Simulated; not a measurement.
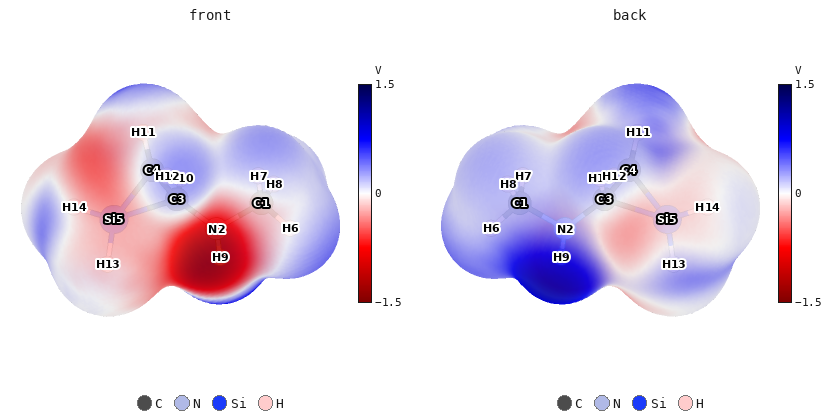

C3H9NSi. The molecular electrostatic potential painted on the density surface at 0.001 e/bohr³, seen from the front and from behind; the colour scale runs from red (negative) to blue (positive).

Theory: RKS PBE/def2-SVP.

```xyz
14

C    -1.7303    0.9171    0.5950
N    -0.3678    1.0195    0.0914
C     0.1174   -0.1691   -0.5580
C     0.6454   -1.2765    0.3856
Si    1.9851   -0.4557   -0.6400
H    -2.0344    1.8754    1.0636
H    -1.7829    0.1339    1.3802
H    -2.4956    0.6528   -0.1813
H    -0.2728    1.8297   -0.5294
H    -0.4859   -0.5715   -1.4088
H     0.3444   -2.3163    0.1732
H     0.6190   -1.0185    1.4586
H     2.8906    0.5362    0.0126
H     2.5548   -1.1863   -1.8140
```

> Where is the surface potential most negative and most positive?

The most negative region (about −1.2 V) lies over N2, the most positive (about +1.0 V) over H9. N2 is a likely acceptor of a hydrogen bond.

The PBE/def2-SVP relaxation behind this (14 atoms in its input) needed 27 s of wall time on 2 threads of Arm Neoverse V1, with a peak memory of 0.16 GiB. The host was shared with other jobs. The program was a development build.
